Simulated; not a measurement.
The input:

```
crystal:
  lattice:
    - [6.457064, 0.570406, 0.410184]
    - [0.570241, 6.015082, -0.506126]
    - [0.454693, -0.56692, 6.303149]
  atoms:
    - { symbol: As, position: [0.3299203746, 0.9081360984, 0.147051002] }
    - { symbol: As, position: [0.0582634742, 0.9077745425, 0.7310705523] }
    - { symbol: As, position: [0.0317111951, 0.4452113663, 0.9826071955] }
    - { symbol: As, position: [0.4268264952, 0.0150486622, 0.5545464173] }
    - { symbol: Pd, position: [0.7969238031, 0.7054627248, 0.5993022444] }
    - { symbol: Pd, position: [0.3801464613, 0.6140752713, 0.599585615] }
    - { symbol: Pd, position: [0.9690170204, 0.0996609966, 0.1365619462] }
    - { symbol: Pd, position: [0.0460021092, 0.2670741856, 0.5835162332] }
    - { symbol: S, position: [0.3720696487, 0.533225212, 0.9709079112] }
    - { symbol: S, position: [0.7054555931, 0.3302153989, 0.4511975374] }
    - { symbol: S, position: [0.8544408759, 0.7595464926, 0.2319934672] }
    - { symbol: S, position: [0.5667224289, 0.0120738148, 0.895895468] }
basis:
  ecutwfc: 420
kpoints:
  mp_grid: { grid: [5, 6, 6] }
hamiltonian:
  xc: pbe
scf:
  occupations: { method: gaussian, width: 0.1 }
  n_extra_bands: 8
output:
  forces: true
  stress: true
  eigenvalues: true
  populations: true
  dos:
    method: { smearing: { sigma: 0.1, scheme: gaussian } }
    projected: true
    de: 0.02
  write_density: true
  write_potential: true
  elf: true
  volumetric_format: npy
```

Launched with:
```bash
dft run input.yaml --threads 2 --pin off --max-ram 4096MiB --backend cpu --events-out ev --progress --plain --runs-dir out
```

What does the calculation give for the electronic structure?

It is a metal. The density of states at the Fermi level is about 5.5 per eV and cell (mean within 0.25 eV), or 0.45 per atom. By projected weight, the states within 0.3 eV of the Fermi level are Pd 4d (35 %), S 3p (35 %) and As 4p (25 %). Over the range shown, the centre of the Pd 4d weight lies 2.7 eV below the Fermi level, and about 90 % of the shell is filled.

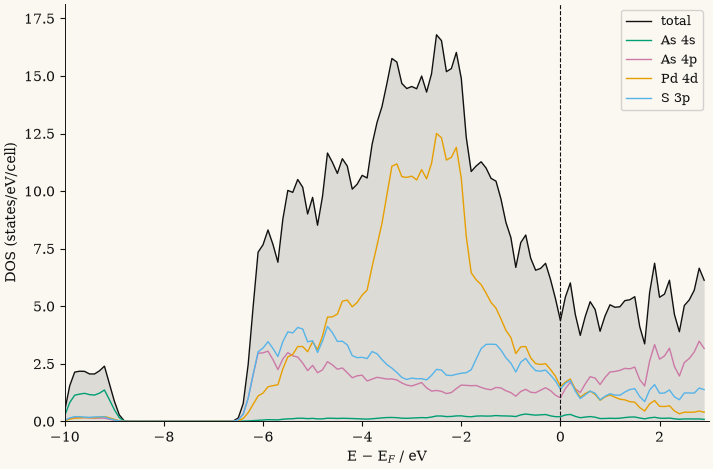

Density of states. Energies are counted from the Fermi level. The partial curves are projected on Löwdin-orthogonalised atomic shells.

Timing: the PBE single point behind this (12 atoms in its input) took 2.4 min of wall time on 2 threads of Arm Neoverse V2. The host was shared, so the time is rough. The program was a development build.
